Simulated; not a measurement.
# armchair graphene nanoribbon (N = 8, H edges): bands by functional and under strain

Wanted: the relaxed geometry and the bands of the armchair graphene nanoribbon (N = 8, H edges).

Main program and level: unnamed code; DFT PBE, plane waves, PAW; relaxation of a wire's period, in the first sound run; inputs show where later runs differ.

## Step 1: The starting structure

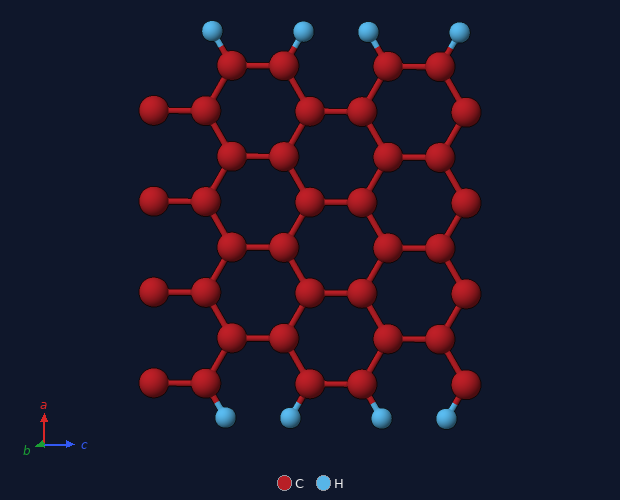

The starting structure, seen from the side, with the c axis across the page (carbon red, hydrogen blue). 1×1×2 cells are drawn. Some periodic images of atoms are drawn too.

The cell holds 20 atoms: 16 C and 4 H. Cell: a = 17.462 Å, b = 7.000 Å, c = 4.260 Å, α = 90.0°, β = 90.0°, γ = 90.0°. Vacuum lies along a and b. The structure's axis is c.

## Step 2: Relaxation of atoms and period

Band widths follow the bond lengths, so the wire is relaxed first. The atoms and the third cell vector are free; the box across stays fixed as vacuum. A Fermi-Dirac smearing is set since the result may be a metal. The pressure printed is a third of the stress's trace over the whole box, vacuum included; only the stress along the axis is relaxed.

File input.yaml:

```yaml
crystal:
  lattice:
    - [17.462, 0.0, 0.0]
    - [0.0, 7.0, 0.0]
    - [0.0, 0.0, 4.26]
  atoms:
    - { symbol: C, position: [0.253501728, 0.5, 0.0] }
    - { symbol: C, position: [0.394351124, 0.5, 0.0] }
    - { symbol: C, position: [0.53520052, 0.5, 0.0] }
    - { symbol: C, position: [0.676049915, 0.5, 0.0] }
    - { symbol: C, position: [0.253501728, 0.5, 0.333333333] }
    - { symbol: C, position: [0.394351124, 0.5, 0.333333333] }
    - { symbol: C, position: [0.53520052, 0.5, 0.333333333] }
    - { symbol: C, position: [0.676049915, 0.5, 0.333333333] }
    - { symbol: H, position: [0.799541111, 0.5, 0.374413146] }
    - { symbol: H, position: [0.200435231, 0.5, 0.458920188] }
    - { symbol: C, position: [0.323926426, 0.5, 0.5] }
    - { symbol: C, position: [0.464775822, 0.5, 0.5] }
    - { symbol: C, position: [0.605625218, 0.5, 0.5] }
    - { symbol: C, position: [0.746474613, 0.5, 0.5] }
    - { symbol: C, position: [0.323926426, 0.5, 0.833333333] }
    - { symbol: C, position: [0.464775822, 0.5, 0.833333333] }
    - { symbol: C, position: [0.605625218, 0.5, 0.833333333] }
    - { symbol: C, position: [0.746474613, 0.5, 0.833333333] }
    - { symbol: H, position: [0.200435231, 0.5, 0.874413146] }
    - { symbol: H, position: [0.799541111, 0.5, 0.958920188] }
kpoints:
  mp_grid: { grid: [1, 1, 19] }
scf:
  occupations: { method: fermi_dirac, width: 0.05 }
hamiltonian:
  xc: pbe
relax:
  cell: { fix: [a, b, alpha, beta, gamma] }
  max_steps: 60
```

Command:

```sh
> dft run input.yaml --threads 8 --pin off --max-ram 16384MiB --backend cpu --events-out ev --progress --plain --runs-dir out
```

Numbers of over 12 decimals in the logs are rounded to 6 here.

Output:

```text
Engine: dft, aarch64-unknown-linux-gnu
Pseudopotentials: kind: paw
Pseudopotential: C, paw, valence charge 4, recommended cutoff 420 eV (normal), C.paw
Pseudopotential: H, paw, valence charge 1, recommended cutoff 420 eV (normal), H.paw
Functional definition: PBE
  parameter kappa = 0.804
  parameter beta = 0.066725
  exchange = pbe_x(kappa = kappa, mu = beta*pi^2/3)
  correlation = pbe_c(beta = beta)
Crystal: 20 atoms, lattice volume = 520.717 Å³
Basis set: ecut = 420 eV, 10167 PW (Γ), exchange–correlation on 240×96×60 points (8 copies of the dense FFT grid, shifted against one another)
Bands: 54, of which v1, the nominal top of the filled ones, is band 34 counted from 1 (33 counted from 0)
Symmetry: 8 space group operations
Space group: Pmma (ITA 51), of the structure as read, at distance tolerance 8.0e-5 Å
k-points: 10 of 19
Non-local potential: C, projectors of the file, l = 0: 2, l = 1: 2, l = 2: 1
Non-local potential: H, projectors of the file, l = 0: 2, l = 1: 1
PAW form: soft (Blöchl's): semilocal exchange-correlation on the pseudo side does not see the compensation charge
PAW one-centre angular grid: C, 110 points (default); XC on 64 Gauss nodes
PAW one-centre angular grid: H, 110 points (default); XC on 64 Gauss nodes
Initial density: superposition of atomic densities (neutral atoms: chi_scale 0, normalization atom), corrected by the library's trained network
Initial wavefunctions: pseudopotential atomic-orbital guess
Functional: x = pbe(κ = 0.804, μ = 0.219515), c = pbe(β = 0.066725)
SCF iter   1: F=—  HF=-4078.057753 eV  |F-HF|=—  |Δ(HF+E_count)|=         —  Δρ=2.43e-3  dr2=1.16e-1  ethr=1.77e-3  ⟨swp⟩=9.8  Hψ=3200  notcnv=0  defer=84
preconditioner: auto → Resta (q_TF=auto, 1.943 Å⁻¹)  ε∞=1.9  [insulator: Δε(μ)=0.228 eV  Ē_g=14.173 eV  σ=0.050 eV  W_gap=0.81  n_scr=72 (ndim 8)  ℏωp=13.4 eV  f_vac=0.622  D(μ)=0.36/eV (n_scr^D=0)  ε∞_Penn≈1.9  vacuum switching on, ρ_ref=1.5e-2 e/Å³]
SCF iter   2: F=—  HF=-4078.039917 eV  |F-HF|=—  |Δ(HF+E_count)|=   1.78e-2  Δρ=2.02e-3  dr2=4.48e-2  ethr=1.71e-4  ⟨swp⟩=2.5  Hψ=885  notcnv=0  defer=121
SCF iter   3: F=—  HF=-4078.032850 eV  |F-HF|=—  |Δ(HF+E_count)|=   7.07e-3  Δρ=9.25e-4  dr2=5.66e-3  ethr=6.59e-5  ⟨swp⟩=2.0  Hψ=697  notcnv=0  defer=121
SCF iter   4: F=—  HF=-4078.033126 eV  |F-HF|=—  |Δ(HF+E_count)|=   2.76e-4  Δρ=3.13e-4  dr2=5.97e-4  ethr=8.32e-6  ⟨swp⟩=2.2  Hψ=731  notcnv=0  defer=121
SCF iter   5: F=—  HF=-4078.033550 eV  |F-HF|=—  |Δ(HF+E_count)|=   4.24e-4  Δρ=9.27e-5  dr2=3.65e-5  ethr=8.77e-7  ⟨swp⟩=2.0  Hψ=774  notcnv=0  defer=121
SCF iter   6: F=—  HF=-4078.033675 eV  |F-HF|=—  |Δ(HF+E_count)|=   1.24e-4  Δρ=2.83e-5  dr2=3.37e-6  ethr=5.37e-8  ⟨swp⟩=2.3  Hψ=885  notcnv=0  defer=121
SCF iter   7: F=—  HF=-4078.033676 eV  |F-HF|=—  |Δ(HF+E_count)|=   1.31e-6  Δρ=6.04e-6  dr2=1.86e-7  ethr=4.96e-9  ⟨swp⟩=2.3  Hψ=717  notcnv=0  defer=121
SCF iter   8: F=-4078.033676 eV  HF=-4078.033676 eV  |F-HF|=4.24e-8  |Δ(HF+E_count)|=   7.64e-8  Δρ=2.48e-6  dr2=2.65e-8  ethr=1.47e-10  ⟨swp⟩=5.0  Hψ=1769  notcnv=0
SCF 1 converged in 8 iterations: F = -4078.033676 eV  dr2 = 2.65e-8
  greatest PAW one-centre occupation: 0.674 electrons in one spin orbital (limit 2), on the C atom at site 16 (counted from 0), in its partial waves of l = 0
relax step   1: F+E_penalty+E_count = -4078.03367619 eV  Δ(F+E_penalty+E_count) = +0.000e0 eV  max|allowed force component| = 2.438e0 eV/Å  Δτ_max = 0.0000 Å  P = +0.529 GPa  Ω = 520.717 Å³  fix = [a, b, alpha, beta, gamma]  reactions: a +0.604, b +0.105 GPa  (8 SCF iters, dr2 threshold 1.00e-7 eV, accepted)
Crystal: 20 atoms, lattice volume = 524.489 Å³
Basis set: ecut = 420 eV, 10275 PW (Γ), exchange–correlation on 240×96×60 points (8 copies of the dense FFT grid, shifted against one another)
Initial density: handed on by an earlier stage of this run
Initial wavefunctions: those handed on with the density
iter 1 solved again at ethr=1.18e-4 eV; its pass at ethr=3.10e-3 eV (dr2=8.06e-2 eV) is discarded
SCF iter   1: F=—  HF=-4078.251648 eV  |F-HF|=—  |Δ(HF+E_count)|=         —  Δρ=4.59e-3  dr2=8.42e-2  ethr=1.18e-4  ⟨swp⟩=5.5  Hψ=2316  notcnv=0
preconditioner: auto → Resta (q_TF=auto, 1.941 Å⁻¹)  ε∞=1.9  [insulator: Δε(μ)=0.232 eV  Ē_g=13.878 eV  σ=0.050 eV  W_gap=0.82  n_scr=72 (ndim 8)  ℏωp=13.4 eV  f_vac=0.627  D(μ)=0.35/eV (n_scr^D=0)  ε∞_Penn≈1.9  vacuum switching on, ρ_ref=1.4e-2 e/Å³]
SCF iter   2: F=—  HF=-4078.232690 eV  |F-HF|=—  |Δ(HF+E_count)|=   1.90e-2  Δρ=1.94e-3  dr2=1.49e-2  ethr=1.18e-4  ⟨swp⟩=2.7  Hψ=978  notcnv=0
SCF iter   3: F=—  HF=-4078.231468 eV  |F-HF|=—  |Δ(HF+E_count)|=   1.22e-3  Δρ=9.06e-4  dr2=5.06e-3  ethr=2.19e-5  ⟨swp⟩=2.2  Hψ=847  notcnv=0  defer=1
SCF iter   4: F=—  HF=-4078.230918 eV  |F-HF|=—  |Δ(HF+E_count)|=   5.50e-4  Δρ=3.07e-4  dr2=4.21e-4  ethr=7.44e-6  ⟨swp⟩=2.1  Hψ=704  notcnv=0  defer=1
SCF iter   5: F=—  HF=-4078.231030 eV  |F-HF|=—  |Δ(HF+E_count)|=   1.12e-4  Δρ=9.65e-5  dr2=3.03e-5  ethr=6.20e-7  ⟨swp⟩=2.0  Hψ=738  notcnv=0  defer=1
SCF iter   6: F=-4078.231039 eV  HF=-4078.231039 eV  |F-HF|=6.34e-7  |Δ(HF+E_count)|=   8.67e-6  Δρ=2.08e-5  dr2=1.70e-6  ethr=2.94e-9  ⟨swp⟩=3.6  Hψ=2085  notcnv=0
SCF 2 converged in 6 iterations: F = -4078.231039 eV  dr2 = 1.70e-6
  greatest PAW one-centre occupation: 0.676 electrons in one spin orbital (limit 2), on the C atom at site 13 (counted from 0), in its partial waves of l = 0
relax step   2: F+E_penalty+E_count = -4078.23103933 eV  Δ(F+E_penalty+E_count) = -1.974e-1 eV  max|allowed force component| = 7.440e-1 eV/Å  Δτ_max = 0.0467 Å  P = +0.154 GPa  Ω = 524.489 Å³  energy of the carried Pulay correction = -3.865e-3 eV  fix = [a, b, alpha, beta, gamma]  reactions: a +0.378, b +0.096 GPa  (6 SCF iters, dr2 threshold 2.00e-6 eV, accepted)
Crystal: 20 atoms, lattice volume = 525.018 Å³
Basis set: ecut = 420 eV, 10295 PW (Γ), exchange–correlation on 240×96×60 points (8 copies of the dense FFT grid, shifted against one another)
iter 1 solved again at ethr=1.57e-5 eV; its pass at ethr=3.10e-3 eV (dr2=1.07e-2 eV) is discarded
SCF iter   1: F=—  HF=-4078.249903 eV  |F-HF|=—  |Δ(HF+E_count)|=         —  Δρ=1.70e-3  dr2=1.10e-2  ethr=1.57e-5  ⟨swp⟩=2.7  Hψ=2114  notcnv=0  defer=1
preconditioner: auto → Resta (q_TF=auto, 1.941 Å⁻¹)  ε∞=1.9  [insulator: Δε(μ)=0.262 eV  Ē_g=13.880 eV  σ=0.050 eV  W_gap=0.86  n_scr=72 (ndim 8)  ℏωp=13.4 eV  f_vac=0.625  D(μ)=0.27/eV (n_scr^D=0)  ε∞_Penn≈1.9  vacuum switching on, ρ_ref=1.4e-2 e/Å³]
SCF iter   2: F=—  HF=-4078.247369 eV  |F-HF|=—  |Δ(HF+E_count)|=   2.53e-3  Δρ=7.33e-4  dr2=2.30e-3  ethr=1.57e-5  ⟨swp⟩=2.0  Hψ=778  notcnv=0
[...]
SCF 3 converged in 6 iterations: F = -4078.247078 eV  dr2 = 1.75e-7
  greatest PAW one-centre occupation: 0.678 electrons in one spin orbital (limit 2), on the C atom at site 17 (counted from 0), in its partial waves of l = 0
relax step   3: F+E_penalty+E_count = -4078.24707816 eV  Δ(F+E_penalty+E_count) = -1.604e-2 eV  max|allowed force component| = 4.577e-2 eV/Å  Δτ_max = 0.0152 Å  P = +0.065 GPa  Ω = 525.018 Å³  energy of the carried Pulay correction = -4.406e-3 eV  fix = [a, b, alpha, beta, gamma]  reactions: a +0.000, b +0.094 GPa  (6 SCF iters, dr2 threshold 2.00e-6 eV, accepted)
[...]
relax step   4: F+E_penalty+E_count = -4078.24715905 eV  Δ(F+E_penalty+E_count) = -8.089e-5 eV  max|allowed force component| = 1.429e-2 eV/Å  Δτ_max = 0.0018 Å  P = +0.028 GPa  Ω = 525.133 Å³  energy of the carried Pulay correction = -4.522e-3 eV  fix = [a, b, alpha, beta, gamma]  reactions: a -0.004, b +0.094 GPa  (5 SCF iters, dr2 threshold 1.31e-7 eV, accepted)
[...]
relax step   5: F+E_penalty+E_count = -4078.24718986 eV  Δ(F+E_penalty+E_count) = -3.081e-5 eV  max|allowed force component| = 1.093e-2 eV/Å  Δτ_max = 0.0016 Å  P = +0.039 GPa  Ω = 525.104 Å³  energy of the carried Pulay correction = -4.493e-3 eV  fix = [a, b, alpha, beta, gamma]  reactions: a +0.016, b +0.094 GPa  (5 SCF iters, dr2 threshold 1.28e-8 eV, accepted)
[...]
relax step   6: F+E_penalty+E_count = -4078.24719171 eV  Δ(F+E_penalty+E_count) = -1.854e-6 eV  max|allowed force component| = 8.636e-4 eV/Å  Δτ_max = 0.0008 Å  P = +0.032 GPa  Ω = 525.115 Å³  energy of the carried Pulay correction = -4.505e-3 eV  fix = [a, b, alpha, beta, gamma]  reactions: a +0.003, b +0.094 GPa  (5 SCF iters, dr2 threshold 7.47e-9 eV, accepted)
Initial wavefunctions: pseudopotential atomic-orbital guess (no wavefunctions were taken with the density)
iter 1 solved again at ethr=3.88e-7 eV; its pass at ethr=3.10e-3 eV (dr2=2.64e-4 eV) is discarded
SCF iter   1: F=—  HF=-4078.250583 eV  |F-HF|=—  |Δ(HF+E_count)|=         —  Δρ=4.96e-5  dr2=9.09e-7  ethr=3.88e-7  ⟨swp⟩=12.0  Hψ=6081  notcnv=0  defer=2
preconditioner: auto → Resta (q_TF=auto, 1.941 Å⁻¹)  ε∞=1.9  [insulator: Δε(μ)=0.256 eV  Ē_g=13.888 eV  σ=0.050 eV  W_gap=0.86  n_scr=72 (ndim 8)  ℏωp=13.4 eV  f_vac=0.625  D(μ)=0.28/eV (n_scr^D=0)  ε∞_Penn≈1.9  vacuum switching on, ρ_ref=1.4e-2 e/Å³]
SCF iter   2: F=—  HF=-4078.251275 eV  |F-HF|=—  |Δ(HF+E_count)|=   6.91e-4  Δρ=2.51e-5  dr2=2.26e-7  ethr=1.34e-9  ⟨swp⟩=3.0  Hψ=1087  notcnv=0  defer=4
SCF iter   3: F=—  HF=-4078.251573 eV  |F-HF|=—  |Δ(HF+E_count)|=   2.99e-4  Δρ=3.07e-6  dr2=2.87e-8  ethr=3.33e-10  ⟨swp⟩=2.5  Hψ=808  notcnv=0  defer=4
SCF iter   4: F=—  HF=-4078.251580 eV  |F-HF|=—  |Δ(HF+E_count)|=   6.43e-6  Δρ=8.00e-7  dr2=7.68e-9  ethr=4.22e-11  ⟨swp⟩=2.2  Hψ=718  notcnv=0  defer=4
SCF iter   5: F=—  HF=-4078.251580 eV  |F-HF|=—  |Δ(HF+E_count)|=   7.44e-8  Δρ=4.77e-7  dr2=9.18e-10  ethr=1.13e-11  ⟨swp⟩=2.0  Hψ=601  notcnv=0  defer=4
SCF iter   6: F=-4078.251580 eV  HF=-4078.251580 eV  |F-HF|=6.82e-12  |Δ(HF+E_count)|=   6.62e-9  Δρ=1.18e-7  dr2=6.73e-11  ethr=1.00e-12  ⟨swp⟩=5.0  Hψ=1839  notcnv=0
SCF 7 converged in 6 iterations: F = -4078.251580 eV  dr2 = 6.73e-11
relax step   7: F+E_penalty+E_count = -4078.25157965 eV  Δ(F+E_penalty+E_count) = -4.388e-3 eV  max|allowed force component| = 7.408e-4 eV/Å  Δτ_max = 0.0000 Å  P = +0.043 GPa  Ω = 525.115 Å³  fix = [a, b, alpha, beta, gamma]  reactions: a +0.001, b +0.116 GPa  stress off target by 1.21e-2 GPa on what of the cell is left free  SCF on the basis re-selected at this cell (its energy is not comparable with the rows above)  (6 SCF iters)
basis re-selected at this cell: Δ(F+E_penalty+E_count) = -4.388e-3 eV, ΔP = +0.010 GPa vs the last step (what re-selecting the basis moved, of the pressure what is left beyond the Pulay correction that the steps carried, after the strain that the cell walked since its last selection, with what the two solves' SCF thresholds leave and, on support functions, any second-order correction that the steps lacked; it is no m [...]
SCF converged after 6 iterations
Free energy (F): -4078.251580 eV
Harris-Foulkes:  -4078.251580 eV  (|F-HF|=6.82e-12)
Internal energy: -4078.248821 eV  (E = F + TS)
E sigma→0 (E₀):  -4078.250200 eV
Entropy (-TS):   -0.002759 eV (-0.138 meV/atom)
Fermi energy:    -0.805485 eV
--- Per-component energies (eV) ---
  E_band       = -659.093139
  E_kinetic    = 1505.387352
  E_local      = -13607.470283  (includes V_loc(G=0)·N_el)
  E_nonlocal   = 443.821251
  E_hartree    = 6052.631148
  E_xc         = -802.214444
  E_vxc        = -994.607220  (∫ρ·V_xc dr)
  E_paw        = -1591.635759  (= ΣΔE_a)
  E_vpaw       = -111.481116  (= ΣTr[D̂ρ^β])
  E_aug_tail   = -0.005428  (compensation charges beyond the density's cutoff)
  E_ewald      = 3921.237342
  E_smearing   = -0.002759  (= −TS)
  E_closure    = -0.000000  (closes the sum)
  Σ components = -4078.251580   (vs F -4078.251580, Δ=0.00e0)
--- Forces (eV/Å), atoms counted from 1 ---
  atom   1  C     -0.00066835     0.00000000     0.00050286
  atom   2  C     -0.00025424    -0.00000000    -0.00067589
  atom   3  C      0.00033129    -0.00000000    -0.00065202
  atom   4  C      0.00003374    -0.00000000    -0.00058208
  atom   5  C     -0.00066835    -0.00000000    -0.00050286
  atom   6  C     -0.00025424     0.00000000     0.00067589
  atom   7  C      0.00033129     0.00000000     0.00065202
  atom   8  C      0.00003374     0.00000000     0.00058208
  atom   9  H     -0.00074079     0.00000000     0.00023834
  atom  10  H      0.00074079    -0.00000000    -0.00023834
  atom  11  C     -0.00003374    -0.00000000    -0.00058208
  atom  12  C     -0.00033129    -0.00000000    -0.00065202
  atom  13  C      0.00025424    -0.00000000    -0.00067589
  atom  14  C      0.00066835     0.00000000     0.00050286
  atom  15  C     -0.00003374     0.00000000     0.00058208
  atom  16  C     -0.00033129     0.00000000     0.00065202
  atom  17  C      0.00025424     0.00000000     0.00067589
  atom  18  C      0.00066835    -0.00000000    -0.00050286
  atom  19  H      0.00074079     0.00000000     0.00023834
  atom  20  H     -0.00074079    -0.00000000    -0.00023834
  max |Σ_I F_I| component: 7.32e-19 eV/Å
--- Stress (GPa, compression-positive) ---
        0.000873       0.000000      -0.000000
        0.000000       0.115837       0.000000
       -0.000000       0.000000       0.012113
  P = ⅓ Tr σ = 0.0429 GPa (0.429 kbar)
--- Relaxed structure (6 steps of the walk, 6 accepted, 1 SCFs on fresh bases) ---
  F+E_penalty+E_count = -4078.25157965 eV   max|allowed force component| = 7.408e-4 eV/Å   (the final SCF, on the basis selected at the relaxed cell)
  cell:  # Å, volume = 525.1155 Å³
    - [17.462, 0, 0]
    - [0, 7.0, 0]
    - [0, 0, 4.295985]
  atoms:
    - { symbol: C, position: [0.254433, 0.5, 0.00721839] }
    - { symbol: C, position: [0.393957, 0.5, -0.000120095] }
    - { symbol: C, position: [0.535233, 0.5, 0.00061523] }
    - { symbol: C, position: [0.676547, 0.5, -0.00061828] }
    - { symbol: C, position: [0.254433, 0.5, 0.326115] }
    - { symbol: C, position: [0.393957, 0.5, 0.333453] }
    - { symbol: C, position: [0.535233, 0.5, 0.332718] }
    - { symbol: C, position: [0.676547, 0.5, 0.333952] }
    - { symbol: H, position: [0.800421, 0.5, 0.387504] }
    - { symbol: H, position: [0.199556, 0.5, 0.445829] }
    - { symbol: C, position: [0.323430, 0.5, 0.499382] }
    - { symbol: C, position: [0.464743, 0.5, 0.500615] }
    - { symbol: C, position: [0.606019, 0.5, 0.499880] }
    - { symbol: C, position: [0.745543, 0.5, 0.507218] }
    - { symbol: C, position: [0.323430, 0.5, 0.833952] }
    - { symbol: C, position: [0.464743, 0.5, 0.832718] }
    - { symbol: C, position: [0.606019, 0.5, 0.833453] }
    - { symbol: C, position: [0.745543, 0.5, 0.826115] }
    - { symbol: H, position: [0.199556, 0.5, 0.887504] }
    - { symbol: H, position: [0.800421, 0.5, 0.945829] }
```

Elapsed: 13 s, on 8 threads of Arm Neoverse V2, shared host; peak memory 1.6 GiB; 93 s of CPU time.

The steps of the relaxation:

| step | energy less that of the first step (eV) | largest force component (eV/Å) | pressure (GPa) | volume (Å³) |
| --- | --- | --- | --- | --- |
| 1 | 0.0000 | 2.4377 | 0.53 | 520.72 |
| 2 | -0.1974 | 0.7440 | 0.15 | 524.49 |
| 3 | -0.2134 | 0.0458 | 0.07 | 525.02 |
| 4 | -0.2135 | 0.0143 | 0.03 | 525.13 |
| 5 | -0.2135 | 0.0109 | 0.04 | 525.10 |
| 6 | -0.2135 | 0.0009 | 0.03 | 525.12 |
| 7* | -0.2179 | 0.0007 | 0.04 | 525.12 |

Relaxation steps marked * repeat the geometry before them on a plane-wave basis chosen anew for their cell, so energy and pressure can jump there.

The run keeps the 8 symmetry operations that it works with, so distortions that break them were not tested.

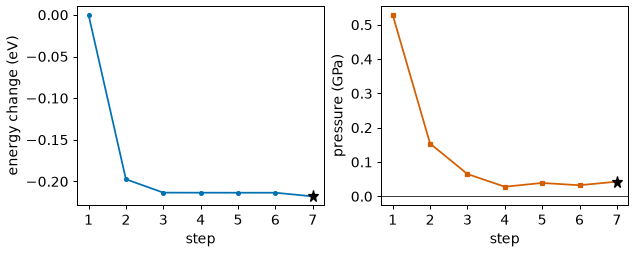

Energy and pressure along the relaxation. Stars mark steps on a basis chosen anew.

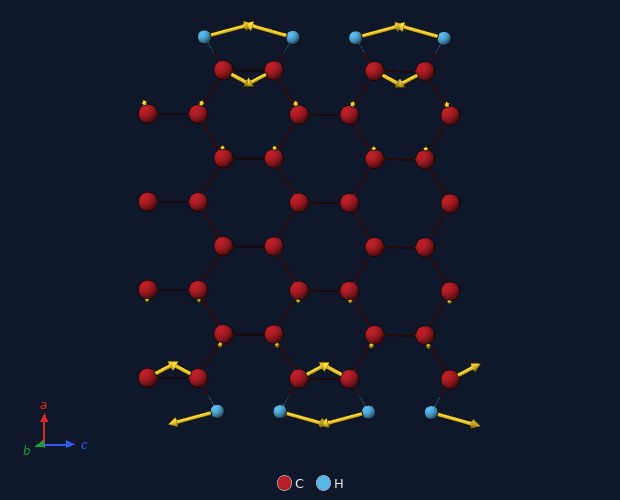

Displacements in the relaxation, exaggerated, measured against the changing cell; the longest in the cell stands for 0.06 Å. 1×1×2 cells are drawn. Some periodic images of atoms are drawn too.

| cell as run | before | after | change |
| --- | --- | --- | --- |
| c (Å) | 4.260 | 4.296 | +0.8 % |

The atoms that moved most (Å, along periodic axes as changes of fractional coordinates times the final cell, across vacuum about the mean position):

| atom | dx | dy | dz | length |
| --- | --- | --- | --- | --- |
| H10 | -0.015 | 0.000 | -0.056 | 0.058 |
| H20 | 0.015 | 0.000 | -0.056 | 0.058 |
| H19 | -0.015 | 0.000 | 0.056 | 0.058 |
| H9 | 0.015 | 0.000 | 0.056 | 0.058 |
| C1 | 0.016 | 0.000 | 0.031 | 0.035 |
| C5 | 0.016 | 0.000 | -0.031 | 0.035 |
| C14 | -0.016 | 0.000 | 0.031 | 0.035 |
| C18 | -0.016 | 0.000 | -0.031 | 0.035 |

Final coordinates:

```cif
data_structure
_symmetry_space_group_name_H-M 'P 1'
_symmetry_Int_Tables_number 1
_cell_length_a 17.4620
_cell_length_b 7.0000
_cell_length_c 4.2960
_cell_angle_alpha 90.000
_cell_angle_beta 90.000
_cell_angle_gamma 90.000
_cell_volume 525.12
loop_
_atom_site_label
_atom_site_type_symbol
_atom_site_fract_x
_atom_site_fract_y
_atom_site_fract_z
_atom_site_occupancy
C1 C 0.25443 0.50000 0.00722 1
C2 C 0.39396 0.50000 0.99988 1
C3 C 0.53523 0.50000 0.00062 1
C4 C 0.67655 0.50000 0.99938 1
C5 C 0.25443 0.50000 0.32611 1
C6 C 0.39396 0.50000 0.33345 1
C7 C 0.53523 0.50000 0.33272 1
C8 C 0.67655 0.50000 0.33395 1
H9 H 0.80042 0.50000 0.38750 1
H10 H 0.19956 0.50000 0.44583 1
C11 C 0.32343 0.50000 0.49938 1
C12 C 0.46474 0.50000 0.50062 1
C13 C 0.60602 0.50000 0.49988 1
C14 C 0.74554 0.50000 0.50722 1
C15 C 0.32343 0.50000 0.83395 1
C16 C 0.46474 0.50000 0.83272 1
C17 C 0.60602 0.50000 0.83345 1
C18 C 0.74554 0.50000 0.82611 1
H19 H 0.19956 0.50000 0.88750 1
H20 H 0.80042 0.50000 0.94583 1
```

Numbers from this step:

* energy at zero smearing: -4078.2502 eV
* cell length along the wire: 4.296 Å

The cell's length comes to 4.296 Å with spin left out.

(Part 1 of 4 ends here.)

[Logs are printed without paths, hosts, clocks, repeated set-up lines and the standing remarks that a program may print on its own settings, such as how far it seeks lower states.]

[Hosts, paths, dates, database ids (printed as entryN), source tags and the programs' standing remarks are cut or masked in the printed files.]
